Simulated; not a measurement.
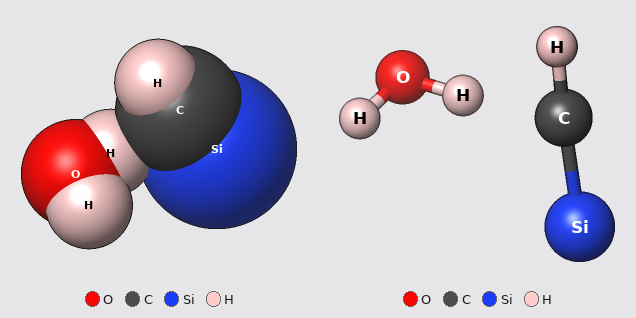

Figure made from data computed with an electronic-structure code.

Two views of one molecule.

Charge −1, singlet.

Count the atoms of each element.

Answer. CH₃OSi⁻, 6 atoms: 1 carbon, 3 hydrogen, 1 oxygen and 1 silicon. Judged by distances it falls into 2 fragments: H2O, CHSi.

How many bonds of each kind are drawn?

Answer. 2 O–H, 1 C–Si, 1 C–H. Sticks follow a distance rule.

How many atoms are distinct by symmetry?

Answer. 6: 1 O, 1 C, 1 Si, 1 H, 1 H, 1 H.

Give the symmetry (Schoenflies symbol).

Answer. C1.

The run behind this (6 atoms in its input) took 37 s of wall time on 2 threads of Arm Neoverse V1. The host was shared, so the time is rough. The program was a development build.
